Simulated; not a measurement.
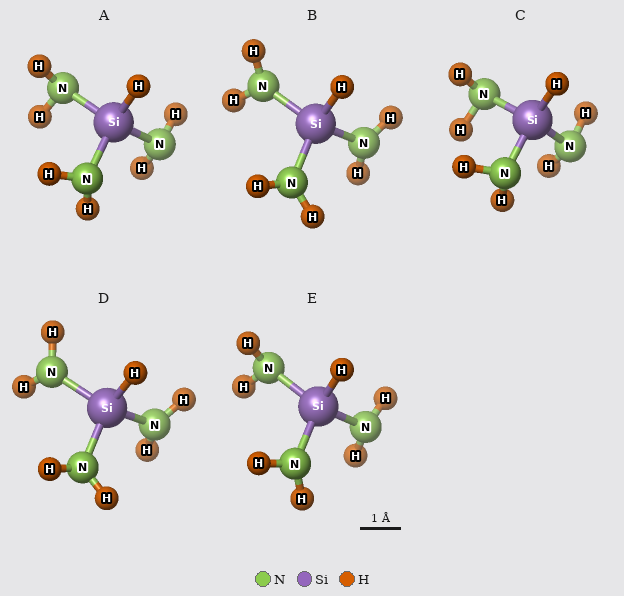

5 geometries from one relaxation of SiN3H7, in shuffled order. A ball-and-stick model, seen at a tilt.

The run was meant to prepare an end point of a later path (inversion) calculation, from a guessed geometry; whether the relaxed structure still is that end point isn't judged here.

The calculation used RHF/def2-SVP. Settings: no spin polarisation; force threshold 0.015 eV/Å; at most 40 steps.

Order the frames from highest to lowest energy.

Answer. C, A, E, B, D. They are steps 0, 2, 4, 6, 11, at +272.4 kJ/mol, +50.9 kJ/mol, +20.9 kJ/mol, +5.66 kJ/mol relative to the last. An H atom moves most after the best rigid fit: 1.03 Å. By element the largest moves are H 1.03 Å, N 0.52 Å, Si 0.33 Å. Some distances before and after: N–Si 1.598 → 1.717 Å, H–N 1.100 → 1.002 Å, N–Si 1.652 → 1.724 Å, H–N 1.066 → 1.000 Å. Among the angles between lasting bonds that change: Si–N–H 101.0° → 121.9°, N–Si–N 101.2° → 121.1°, Si–N–H 105.1° → 121.4°. Over 11 geometry steps the energy falls by 272.4 kJ/mol. Largest force component: 8 eV/Å at the start, 0.014 eV/Å at the end. The run took 51 s on 1 thread of Intel(R) Xeon(R) Processor @ 2.50GHz (Skylake/Cascade Lake), with other jobs on the host, peak memory 0.18 GiB.
